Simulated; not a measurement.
B2Zr2 (quintet)

Input file:

```
crystal:
  periodic: [false, false, false]
  atoms:
    - {symbol: Zr, position_ang: [-1.096936, 1.015770, -0.426759]}
    - {symbol: Zr, position_ang: [-0.348140, -1.508109, 0.146868]}
    - {symbol: B, position_ang: [0.910744, 0.128289, -0.624416]}
    - {symbol: B, position_ang: [0.534322, 0.364060, 0.904307]}
basis:
  gaussian: {orbitals: def2-TZVP, initial_orbitals: start.molden}
magnetization: {spin_polarized: true, initial_magnetization: 4}
hamiltonian: {xc: pbe0, dispersion: d4}
scf: {omitted_lower_state_checks: [starts]}
output: {orbitals: {seedname: orbitals}}
```

Launched as:

```sh
dft run in.yaml --threads 4 --pin off --events-out ev --progress --plain --max-ram 3916MiB
```

Geometry: PBE0-D4/def2-TZVP; core potentials replace the inner electrons of Zr.

The calculation used an electronic-structure code, UKS PBE0-D4/def2-TZVP.

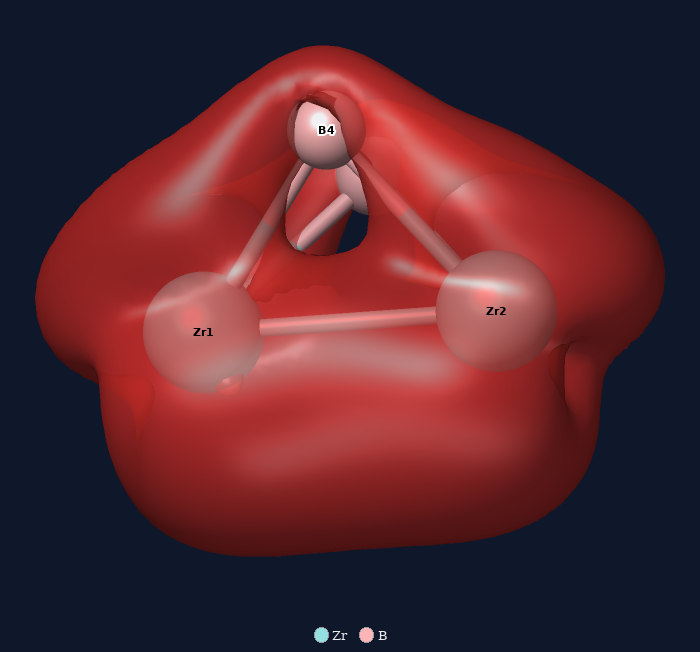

Figure 1. Isosurface of the spin density (α minus β) at +0.03 e/Å³ (red), seen at a tilt.

Q: Describe the spin distribution.

A: The unpaired spin (4 electrons) lies mostly on Zr1 (about 1.8), Zr2 (about 1.8), B3 (about 0.2) and B4 (about 0.2), in electrons by Hirshfeld's partition.

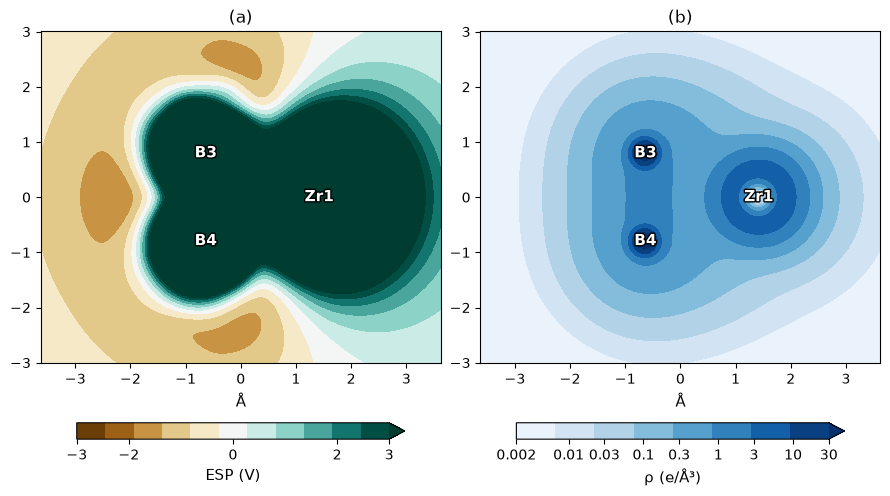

Figure 2. (a) molecular electrostatic potential; (b) electron density on the plane of atoms B3, Zr1 and B4.

Q: What do the fields say about this system?

A: The section cuts through Zr and B sites. B–B (1.59 Å): ρ is about 1 e/Å³ halfway. Zr–B (2.20 Å): ρ at the midpoint is about 0.61 e/Å³. In this plane, outside the dense part of the molecule, the potential is most negative (−1.7 V) near Zr1.

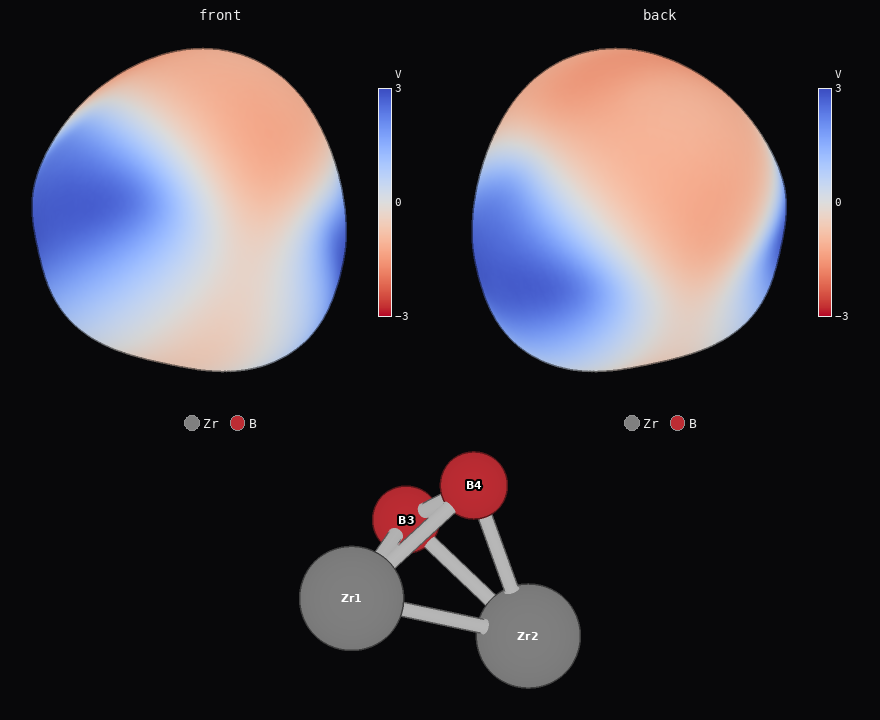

Figure 3. The molecular electrostatic potential painted on the density surface at 0.001 e/bohr³, seen from the front and from behind; the colour scale runs from red (negative) to blue (positive). The bare structure is drawn below in the same view.

Q: Which sites attract a positive test charge, and which a negative one?

A: A positive charge is drawn to the negative regions and a negative charge to the positive ones. The most negative region (about −1.4 V) lies over B3, the most positive (about +2.8 V) over Zr1 and Zr2.

The PBE0-D4/def2-TZVP single point behind this (4 atoms in its input) needed 7 s of wall time on 4 threads of AMD EPYC 7R43. The host was shared, so the time is rough. The program was a development build.
